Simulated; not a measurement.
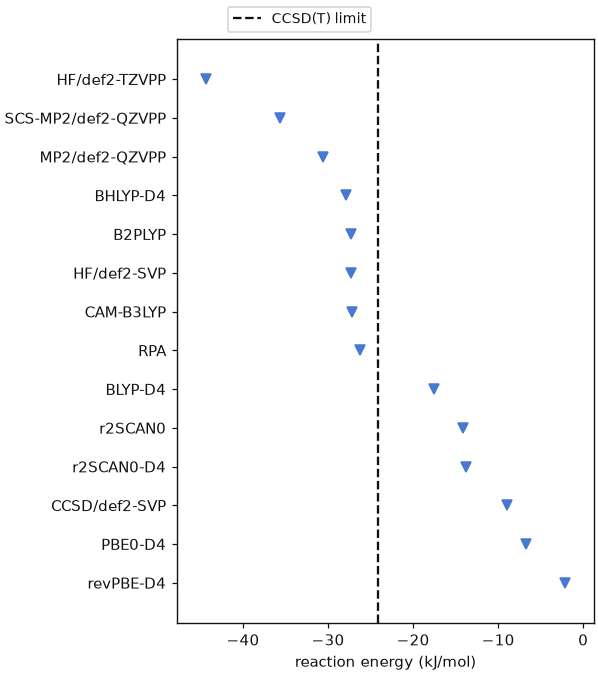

Electronic reaction energy of C₂H₈AlBO ([BH2][AlH][CH2]OC) + CH₅BO₂ (CB(O)O) → CH₆B₂O (BB(C)O) + C₂H₇AlO₂ (CO[CH2][AlH][OH]) (SMILES in brackets) at several levels (functionals in def2-TZVPP unless a basis is named), isolated molecules at PBE0-D4 triple-zeta geometries, minima by their frequencies, no zero-point or thermal terms. The line is frozen-core CCSD(T) at the basis limit (MP2 extrapolated from triple and quadruple zeta, plus CCSD(T) less MP2 in a smaller set). B2PLYP and RPA hold a correlation term that converges slowly with the basis, so part of the distance to the limit is basis error. No dispersion term is added to B2PLYP, CAM-B3LYP and r2SCAN0. The distance of SCS-MP2/def2-QZVPP, MP2/def2-QZVPP, HF/def2-SVP and CCSD/def2-SVP to the limit includes basis error.

> Which level comes closest to the line (CCSD(T) limit), and which misses most?

Closest RPA (−26.3 kJ/mol), against −24.1 kJ/mol; farthest revPBE-D4 (−2.1 kJ/mol).

> What range do the values span, the line included?

From −44.4 kJ/mol (HF/def2-TZVPP) to −2.1 kJ/mol (revPBE-D4).

Caveats: one conformer of each flexible molecule.
